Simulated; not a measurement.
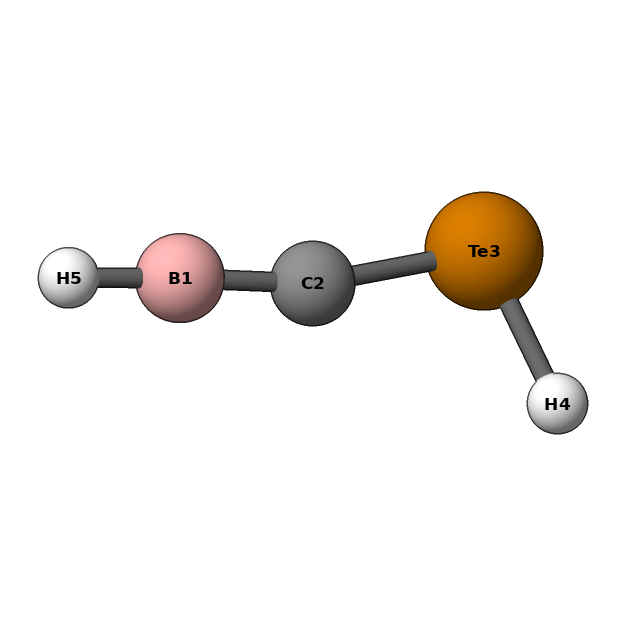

The questions are on Mulliken charges. The species has charge +1 and is a spin singlet. The geometry was computed by an optimisation with PBE0-D4/def2-TZVP. No frequency run is at hand to confirm it as a minimum. Method: RKS PBE0-D4/def2-TZVP, core potentials on Te.

Q: Which atom carries the highest charge (most positive or least negative)?

A: Te3 (0.72 e).

Q: And the lowest?

A: C2 (−0.10 e).

Give the Mulliken charges atom by atom.

```json
{"atom": "B1", "value (e)": "0.05"}
{"atom": "C2", "value (e)": "−0.10"}
{"atom": "Te3", "value (e)": "0.72"}
{"atom": "H4", "value (e)": "0.15"}
{"atom": "H5", "value (e)": "0.18"}
```

Mulliken values depend strongly on the basis set and can even reverse the polarity of a bond.

Timing: a run of the PBE0-D4/def2-TZVP calculation behind this (5 atoms in its input) needed 19 s on 2 threads of Arm Neoverse V2. The host was shared, so the time is rough. The program was a development build.
